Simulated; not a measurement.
Run report: ZrIr₃, single-point calculation

ZrIr₃ (Pm-3m, 4 atoms in the cell), computed with DFT PBE, scalar-relativistic, plane waves, PAW, no spin polarisation.

It belongs to a series of runs on one base structure; here: volume 15.958 Å³/atom. Figures and captions count atoms from 1; the log counts them from 0 in places.

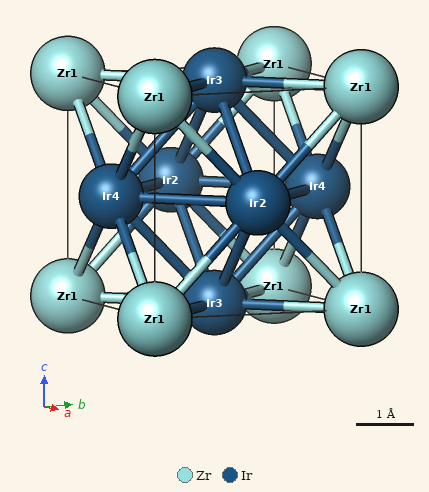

The input geometry (ball-and-stick view of the cell of the calculation, seen slightly off an axis; atoms are numbered from 1 in the order of the input). An atom can appear more than once, as a periodic image.

### The input
```yaml
crystal:
  lattice:
    - [3.9964750965, 0.0, 0.0]
    - [0.0, 3.9964750965, 0.0]
    - [0.0, 0.0, 3.9964750965]
  atoms:
    - { symbol: Zr, position: [0.0, 0.0, 0.0] }
    - { symbol: Ir, position: [0.0, 0.5, 0.5] }
    - { symbol: Ir, position: [0.5, 0.5, 0.0] }
    - { symbol: Ir, position: [0.5, 0.0, 0.5] }
basis:
  ecutwfc: 420
  ecutrho_ratio: 4
kpoints:
  mp_grid: { grid: [8, 8, 8] }
hamiltonian:
  xc: pbe
scf:
  occupations: { method: gaussian, width: 0.05 }
output:
  forces: true
  stress: true
  eigenvalues: true
```

Machine: 2 threads of Arm Neoverse V2, 24 GiB of memory available, shared host.

Run as:
```bash
dft run input.yaml --threads 2 --pin off --max-ram 2662MiB --backend cpu --events-out ev --progress --plain --runs-dir out
```

### What the program printed
```
Engine: dft, aarch64-unknown-linux-gnu
Pseudopotentials: kind: paw
Pseudopotential: Zr, paw, valence charge 12, recommended cutoff 420 eV (normal), Zr.paw
Pseudopotential: Ir, paw, valence charge 17, recommended cutoff 420 eV (normal), Ir.paw
Functional definition: PBE
  parameter kappa = 0.804
  parameter beta = 0.06672455060314922
  exchange = pbe_x(kappa = kappa, mu = beta*pi^2/3)
  correlation = pbe_c(beta = beta)
Crystal: 4 atoms, lattice volume = 63.831 Å³
Basis set: ecut = 420 eV, 1237 PW (Γ), exchange–correlation on 54×54×54 points (8 copies of the dense FFT grid, shifted against one another)
Bands: 38, of which v1, the nominal top of the filled ones, is band 32 counted from 1 (31 counted from 0)
Symmetry: 48 space group operations
Space group: Pm-3m (ITA 221), of the structure as read, at distance tolerance 4.0e-5 Å
k-points: 35 of 512
Non-local potential: Zr, projectors of the file, l = 0: 3, l = 1: 2, l = 2: 2, l = 3: 2
Non-local potential: Ir, projectors of the file, l = 0: 3, l = 1: 2, l = 2: 2, l = 3: 1
PAW form: soft (Blöchl's): semilocal exchange-correlation on the pseudo side does not see the compensation charge
PAW one-centre angular grid: Zr, 590 points (default); XC on 64 Gauss nodes
PAW one-centre angular grid: Ir, 590 points (default); XC on 64 Gauss nodes
Initial density: superposition of atomic densities (neutral atoms: chi_scale 0, normalization atom), corrected by the library's trained network
Initial wavefunctions: pseudopotential atomic-orbital guess
Functional: x = pbe(κ = 0.804, μ = 0.2195149727645171), c = pbe(β = 0.06672455060314922)
SCF iter   1: F=—  HF=-39992.697349 eV  |F-HF|=—  |Δ(HF+E_count)|=         —  Δρ=6.86e-3  dr2=2.08e-2  ethr=1.77e-3  ⟨swp⟩=5.2  Hψ=4254  notcnv=0
preconditioner: auto → Kerker (q_TF=auto, 2.722 Å⁻¹)  [metal: Δε(μ)=0.025 eV  Ē_g=9.451 eV  σ=0.050 eV  W_gap=0.26  n_scr=18 (ndim 8)  ℏωp=28.3 eV  f_vac=0.000  D(μ)=3.94/eV (n_scr^D=32)]
SCF iter   2: F=—  HF=-39992.697162 eV  |F-HF|=—  |Δ(HF+E_count)|=   1.87e-4  Δρ=3.22e-3  dr2=5.04e-3  ethr=3.30e-5  ⟨swp⟩=1.8  Hψ=1934  notcnv=0  defer=12
SCF iter   3: F=—  HF=-39992.696924 eV  |F-HF|=—  |Δ(HF+E_count)|=   2.38e-4  Δρ=4.34e-4  dr2=1.17e-4  ethr=8.00e-6  ⟨swp⟩=2.3  Hψ=1651  notcnv=0  defer=12
SCF iter   4: F=—  HF=-39992.696925 eV  |F-HF|=—  |Δ(HF+E_count)|=   7.65e-7  Δρ=7.30e-5  dr2=2.16e-6  ethr=1.86e-7  ⟨swp⟩=2.1  Hψ=1731  notcnv=0  defer=12
SCF iter   5: F=—  HF=-39992.696997 eV  |F-HF|=—  |Δ(HF+E_count)|=   7.26e-5  Δρ=1.71e-5  dr2=2.40e-7  ethr=3.43e-9  ⟨swp⟩=2.1  Hψ=1962  notcnv=0  defer=12
SCF iter   6: F=-39992.696997 eV  HF=-39992.696997 eV  |F-HF|=2.26e-9  |Δ(HF+E_count)|=   3.32e-8  Δρ=4.13e-6  dr2=9.51e-9  ethr=1.59e-10  ⟨swp⟩=7.0  Hψ=4660  notcnv=0
SCF 1 converged in 6 iterations: F = -39992.696997 eV  dr2 = 9.51e-9
  greatest PAW one-centre occupation: 1.000 electrons in one spin orbital (limit 2), on the Ir atom at site 3 (counted from 0), in its partial waves of l = 0
SCF converged after 6 iterations
Free energy (F): -39992.696997 eV
Harris-Foulkes:  -39992.696997 eV  (|F-HF|=2.26e-9)
Internal energy: -39992.691919 eV  (E = F + TS)
E sigma→0 (E₀):  -39992.694458 eV
Entropy (-TS):   -0.005078 eV (-1.269 meV/atom)
Fermi energy:    21.512203 eV
--- Per-component energies (eV) ---
  E_band       = -420.446332
  E_kinetic    = 2201.653536
  E_local      = -4207.007189  (includes V_loc(G=0)·N_el)
  E_nonlocal   = 296.825384
  E_hartree    = 1578.066542
  E_xc         = -966.548623
  E_vxc        = -1092.452095  (∫ρ·V_xc dr)
  E_paw        = -30623.704182  (= ΣΔE_a)
  E_vpaw       = -775.598484  (= ΣTr[D̂ρ^β])
  E_aug_tail   = 0.000211  (compensation charges beyond the density's cutoff)
  E_ewald      = -8271.977598
  E_smearing   = -0.005078  (= −TS)
  E_closure    = 0.000000  (closes the sum)
  Σ components = -39992.696997   (vs F -39992.696997, Δ=0.00e0)
--- Forces (eV/Å), atoms counted from 1 ---
  atom   1  Zr     0.00000000     0.00000000     0.00000000
  atom   2  Ir     0.00000000     0.00000000     0.00000000
  atom   3  Ir     0.00000000    -0.00000000     0.00000000
  atom   4  Ir     0.00000000    -0.00000000    -0.00000000
  max |Σ_I F_I| component: 1.94e-28 eV/Å
--- Stress (GPa, compression-positive) ---
       -3.879901       0.000000       0.000000
        0.000000      -3.879901       0.000000
        0.000000       0.000000      -3.879901
  P = ⅓ Tr σ = -3.8799 GPa (-38.799 kbar)
--- Band table (eV; the first three rows and the last of 35) ---
  k-point 0: bands = ["-70.3269", "-70.2896", "-70.2896", "-27.3706", "-27.3706", "-27.3706", "-27.1367", "-27.1367", "-27.1367", "-27.0221", "-27.0221", "-27.0221", "-26.7479", "-4.8210", "-4.8210", "-4.8210", "12.7411", "15.5538", "15.5538", "15.7597", "16.1474", "16.1474", "16.1474", "19.3629", "19.3629", "19.3629", "21.4821", "21.4821", "22.7127", "23.2571", "23.2571", "23.2571", "24.4324", "24.4324", "24.4324", "25.6510", "25.6510", "27.1889"]
  k-point 1: bands = ["-70.3257", "-70.2908", "-70.2896", "-27.3639", "-27.3632", "-27.3632", "-27.1389", "-27.1389", "-27.1374", "-27.0485", "-27.0275", "-27.0275", "-26.7284", "-4.8384", "-4.8240", "-4.8240", "12.9569", "15.6725", "15.7293", "15.8947", "16.2323", "16.2923", "16.2923", "19.2147", "19.4607", "19.4607", "21.2976", "21.5055", "22.3102", "22.3102", "22.5008", "23.2578", "23.3713", "24.7782", "24.7782", "25.5026", "25.7504", "27.1602"]
  k-point 2: bands = ["-70.3222", "-70.2943", "-70.2895", "-27.3436", "-27.3433", "-27.3433", "-27.1462", "-27.1462", "-27.1389", "-27.1074", "-27.0405", "-27.0405", "-26.6902", "-4.8800", "-4.8311", "-4.8311", "13.5725", "15.9400", "16.2228", "16.2747", "16.4755", "16.7199", "16.7199", "18.8232", "19.7023", "19.7023", "20.7903", "20.9773", "20.9773", "21.4898", "21.6245", "21.9478", "23.2594", "24.3079", "24.3079", "25.1448", "25.3411", "27.0993"]
  k-point 34: bands = ["-70.3019", "-70.3019", "-70.3019", "-27.4975", "-27.3197", "-27.3197", "-27.3197", "-27.0568", "-27.0568", "-27.0159", "-27.0159", "-27.0159", "-26.7400", "-4.8663", "-4.8663", "-4.8663", "15.2445", "15.2445", "15.2445", "16.2529", "18.6128", "18.6128", "18.6128", "19.3120", "19.3120", "19.3120", "19.8990", "19.8990", "21.4291", "22.5464", "22.5464", "22.5464", "22.7629", "22.7629", "22.7629", "24.9902", "24.9902", "24.9902"]
```

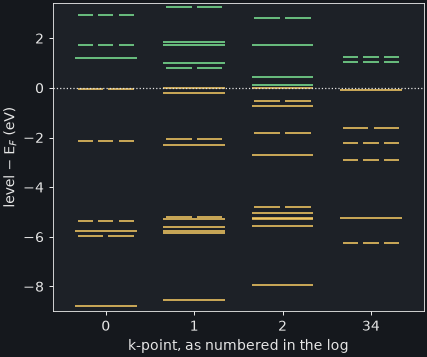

Kohn–Sham levels near the Fermi level (dotted) at the few k-points that the log prints; levels within 0.02 eV of each other stand side by side. The system is metallic on the full mesh.

### Results in brief

- outcome: converged
- space group (tolerance 0.01 Å): Pm-3m (221)
- electrons treated: 63
- free energy: −39992.6970 eV
- Fermi energy: 21.512 eV
- gap on the k-point mesh: none (metallic)
- pressure: −3.88 GPa
- largest force (length of the vector): under 0.001 eV/Å
- wall time: 1.8 s (CPU time 3.4 s)
- peak memory: 0.37 GiB

### Notes

Spin–orbit coupling is left out, which matters for Ir.
